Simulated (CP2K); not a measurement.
# MNDOD run of C2H5NOSi (SMILES C=NC(=O)[SiH3])

What is the energy difference between two shapes of C2H5NOSi at MNDOD? 

The calculation is run with CP2K 2026.2.

2 further runs of the same task are left out: 1 that didn't finish, 1 set aside as unsound or not needed.

## (1) The system as given

The species is C2H5NOSi (10 atoms), meant as a singlet with charge 0. SMILES: `C=NC(=O)[SiH3]`. The shape is that of a GFN2-xTB optimisation. This is one conformer, not always the lowest.

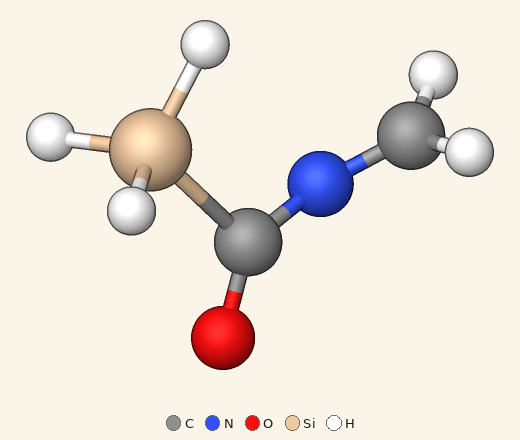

The structure, seen from a chosen angle (carbon grey, nitrogen blue, oxygen red, silicon light orange, hydrogen white).

## (2) Energy and gradient at MNDOD

The input, molecule.xyz:

```xyz
10

C      0.383980     1.039060     1.661840
N      0.611140     0.885250     0.437650
C      0.843150    -0.015390    -0.482490
O      1.853330    -0.245650    -1.112570
Si    -0.804180    -0.844740    -1.119860
H      0.609840     0.285650     2.412420
H     -0.048440     1.971600     1.998230
H     -1.836780    -0.669070    -0.096730
H     -1.144300    -0.159640    -2.361840
H     -0.467730    -2.247080    -1.336660
```

The input, calc.py:

```python
import numpy as np
from ase.io import read
from ase.calculators.cp2k import CP2K

atoms = read("molecule.xyz")
atoms.set_cell([11.7, 12.2, 12.8])
atoms.center()
inp = """
&FORCE_EVAL
  METHOD Quickstep
  &DFT
    &QS
      METHOD MNDOD
      EPS_DEFAULT 1.0E-10
      &SE
        &COULOMB
          CUTOFF [angstrom] 50
          RC_RANGE [angstrom] 0
        &END COULOMB
        &EXCHANGE
          CUTOFF [angstrom] 50
          RC_RANGE [angstrom] 0
        &END EXCHANGE
      &END SE
    &END QS
    &POISSON
      PERIODIC NONE
      POISSON_SOLVER ANALYTIC
    &END POISSON
    &SCF
      SCF_GUESS ATOMIC
      EPS_SCF 1.0E-07
      MAX_SCF 30
      &OT
        MINIMIZER DIIS
        PRECONDITIONER FULL_ALL
      &END OT
      &OUTER_SCF
        EPS_SCF 1.0E-07
        MAX_SCF 10
      &END OUTER_SCF
    &END SCF
    &PRINT
      &MOMENTS
        PERIODIC F
        REFERENCE COM
        MAX_MOMENT 1
      &END MOMENTS
      &MO_CUBES
        NLUMO 5
        NHOMO -1
        WRITE_CUBE F
      &END MO_CUBES
      &HIRSHFELD OFF
      &END HIRSHFELD
    &END PRINT
  &END DFT
  &SUBSYS
  &END SUBSYS
&END FORCE_EVAL
"""
cp2k = CP2K(command="cp2k.psmp -s", label="qs", inp=inp, basis_set=None, basis_set_file=None, potential_file=None, pseudo_potential=None, xc=None, cutoff=None, max_scf=None, charge=None, uks=False,
            force_eval_method=None, print_level="LOW", poisson_solver=None, stress_tensor=False)
atoms.calc = cp2k
e = atoms.get_potential_energy()
f = atoms.get_forces()
print(f"energy = {e:.6f} eV")
print("forces (eV/angstrom):")
for s, v in zip(atoms.get_chemical_symbols(), f):
    print(f"{s:2s} {v[0]:10.5f} {v[1]:10.5f} {v[2]:10.5f}")
```

Launch:

```sh
OMP_NUM_THREADS=1 python calc.py
```

The log of the run:

```text
energy = -940.625913 eV
forces (eV/angstrom):
C     0.17347   -0.15511    1.13813
N    -0.19838    4.06510    1.82401
C    -2.60638   -4.06378   -3.06603
O     3.02032    0.01696   -0.83304
Si   -0.31509   -0.23884   -0.33729
H     0.00696   -0.22276    0.64256
H    -0.23604    0.56518    0.46575
H     0.62291   -0.26647   -0.81821
H     0.03325   -0.59329    0.85468
H    -0.50103    0.89302    0.12944
```

qs.out:

```text
CP2K| version string:                                       CP2K version 2026.2
 CP2K| Input file name                                                    qs.inp

[... 19 lines left out ...]
 *** WARNING in qs_kind_types.F:2264 :: Information provided in the input ***
[... 8 lines left out ...]
 *** WARNING in qs_kind_types.F:2264 :: Information provided in the input ***
[... 86 lines left out ...]
  Heat of formation [kcal/mol]:                                10.56543657378893
[... 22 lines left out ...]
  *** SCF run converged in    11 steps ***
[... 11 lines left out ...]
  outer SCF iter =    2 RMS gradient =   0.97E-07 energy =        -34.5673677486
[... 3 lines left out ...]
 SE_DIPOLE| Moment [a.u.]           0.91359623      -0.01544819      -1.14145885
[... 3 lines left out ...]
 *** WARNING in qs_scf_post_se.F:140 :: Printing of MO cube files not ***
[... 28 lines left out ...]
 -------------------------------------------------------------------------------
```

Wall time 1.9 s (1 thread of Intel Xeon 6975P-C (Granite Rapids), shared host); peak memory 0.19 GiB.

## (3) The distorted shape

The input, molecule.xyz:

```xyz
10

C      0.368258     1.054021     1.659024
N      0.625170     0.924011     0.440000
C      0.843803    -0.007892    -0.455465
O      1.849396    -0.213897    -1.133290
Si    -0.762643    -0.825762    -1.129698
H      0.596817     0.294959     2.417828
H     -0.041297     1.956598     2.006385
H     -1.892812    -0.664805    -0.111001
H     -1.126917    -0.186793    -2.352767
H     -0.481477    -2.248584    -1.341328
```

The input, job.py:

```python
import numpy as np
from ase.io import read
from ase.calculators.cp2k import CP2K

atoms = read("molecule.xyz")
atoms.set_cell([11.7, 12.2, 12.8])
atoms.center()
cp2k_input = """
&FORCE_EVAL
   METHOD QUICKSTEP
   &DFT
      &QS
         METHOD MNDOD
         EPS_DEFAULT 1.0E-10
         &SE
            &COULOMB
               CUTOFF [angstrom] 50
               RC_RANGE [angstrom] 0
            &END COULOMB
            &EXCHANGE
               CUTOFF [angstrom] 50
               RC_RANGE [angstrom] 0
            &END EXCHANGE
         &END SE
      &END QS
      ! cluster boundary conditions
      &POISSON
         PERIODIC NONE
         POISSON_SOLVER ANALYTIC
      &END POISSON
      &SCF
         SCF_GUESS ATOMIC
         EPS_SCF 1.0E-07
         MAX_SCF 30
         &OT
            MINIMIZER DIIS
            PRECONDITIONER FULL_ALL
         &END OT
         &OUTER_SCF
            EPS_SCF 1.0E-07
            MAX_SCF 10
         &END OUTER_SCF
      &END SCF
      ! extra output
      &PRINT
         &MOMENTS
            PERIODIC F
            REFERENCE COM
            MAX_MOMENT 1
         &END MOMENTS
         &MO_CUBES
            NLUMO 5
            NHOMO -1
            WRITE_CUBE F
         &END MO_CUBES
         &HIRSHFELD OFF
         &END HIRSHFELD
      &END PRINT
   &END DFT
   ! structure
   &SUBSYS
   &END SUBSYS
&END FORCE_EVAL
"""
calc = CP2K(command="cp2k.psmp -s", label="run", inp=cp2k_input, basis_set=None, basis_set_file=None, potential_file=None, pseudo_potential=None, xc=None, cutoff=None, max_scf=None, charge=None, uks=False,
            force_eval_method=None, print_level="LOW", poisson_solver=None, stress_tensor=False)
atoms.calc = calc
e = atoms.get_potential_energy()
f = atoms.get_forces()
print(f"energy = {e:.6f} eV")
print("forces (eV/angstrom):")
for s, v in zip(atoms.get_chemical_symbols(), f):
    print(f"{s:2s} {v[0]:10.5f} {v[1]:10.5f} {v[2]:10.5f}")
```

Launch:

```sh
OMP_NUM_THREADS=1 python job.py
```

The log of the run:

```text
energy = -940.541291 eV
forces (eV/angstrom):
C     0.80436   -1.29188    1.48514
N    -0.13141    3.76707    1.28600
C    -0.90973   -3.99161   -3.95854
O     1.60879    0.27904    0.14879
Si   -1.68668   -0.98715    0.59923
H    -0.10808   -0.10127    0.31637
H    -0.81300    1.74529    0.88841
H     1.48045   -0.26204   -1.32391
H     0.07239   -0.21229    0.38204
H    -0.31709    1.05483    0.17647
```

run.out:

```text
CP2K| version string:                                       CP2K version 2026.2
 CP2K| Input file name                                                   run.inp

[... 19 lines left out ...]
 *** WARNING in qs_kind_types.F:2264 :: Information provided in the input ***
[... 8 lines left out ...]
 *** WARNING in qs_kind_types.F:2264 :: Information provided in the input ***
[... 86 lines left out ...]
  Heat of formation [kcal/mol]:                                12.52089837580776
[... 22 lines left out ...]
  *** SCF run converged in    12 steps ***
[... 11 lines left out ...]
  outer SCF iter =    2 RMS gradient =   0.60E-07 energy =        -34.5642579458
[... 3 lines left out ...]
 SE_DIPOLE| Moment [a.u.]           0.76056682      -0.08888237      -1.17539459
[... 3 lines left out ...]
 *** WARNING in qs_scf_post_se.F:140 :: Printing of MO cube files not ***
[... 28 lines left out ...]
 -------------------------------------------------------------------------------
```

Wall time 1.9 s (1 thread of Intel Xeon 6975P-C (Granite Rapids), shared host); peak memory 0.18 GiB.

## (4) Results

Level: MNDOD.

| quantity | value |
| --- | --- |
| first shape: total energy | -34.56737 Eh |
| first shape: dipole moment | 3.72 D |
| first shape: heat of formation | 10.5 kcal/mol |
| distorted shape: total energy | -34.56426 Eh |
| distorted shape: dipole moment | 3.57 D |
| distorted shape: heat of formation | 12.4 kcal/mol |
| energy change with the atoms displaced | 0.085 eV |

With the atoms displaced the energy rises by 0.08 eV (2.0 kcal/mol). The first shape isn't relaxed at this level, so the change isn't measured from a minimum.
